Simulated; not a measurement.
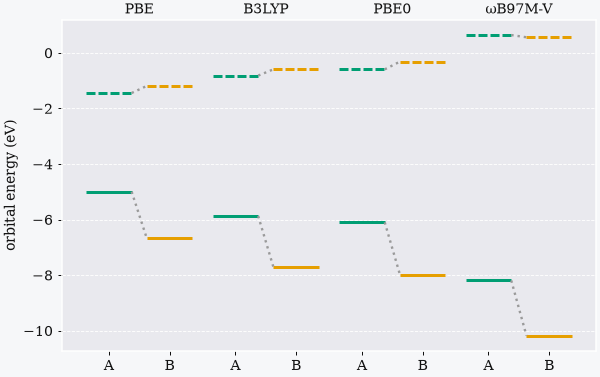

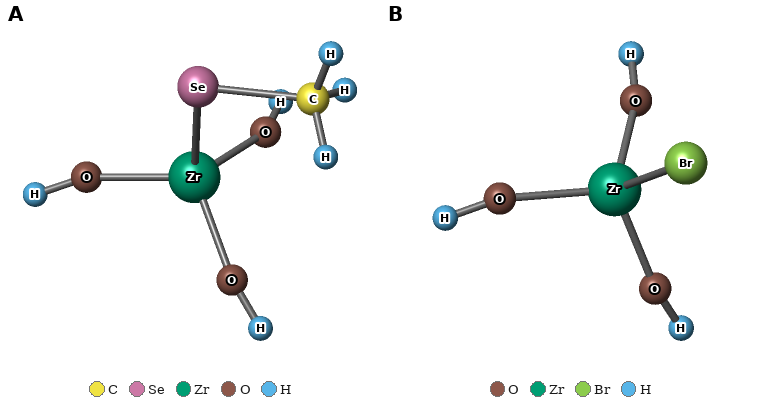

One change: A, CH₆O₃SeZr (SMILES C[Se][Zr]([OH])([OH])[OH]), becomes B, ZrH₃O₃Br (SMILES [OH][Zr]([OH])([OH])[Br]). CH₃Se (bound through Se) on Zr is replaced by Br. HOMO (solid) and LUMO (dashed) computed in def2-TZVPP at PBE0-D4/def2-TZVP geometries, both minima by their frequencies, gas phase. Empty levels above zero depend strongly on the basis.

Question: What does the change do to HOMO and LUMO?

Answer: PBE: the HOMO falls by 1.68 eV, the LUMO rises by 0.26 eV, and the separation goes from 3.55 to 5.49 eV. B3LYP: the HOMO falls by 1.83 eV, the LUMO rises by 0.22 eV, and the separation goes from 5.06 to 7.11 eV. PBE0: the HOMO falls by 1.88 eV, the LUMO rises by 0.28 eV, and the separation goes from 5.50 to 7.66 eV. ωB97M-V: the HOMO falls by 1.99 eV, the LUMO falls by 0.08 eV, and the separation goes from 8.83 to 10.74 eV.

Question: Do the functionals agree on the effect?

Answer: Not on every direction; the HOMO shift lies between −1.99 and −1.68 eV and the LUMO shift between −0.08 and 0.28 eV, while the separations themselves differ by up to 5.3 eV between functionals.

Known limits of this run: core potentials past krypton; one conformer of each flexible molecule.
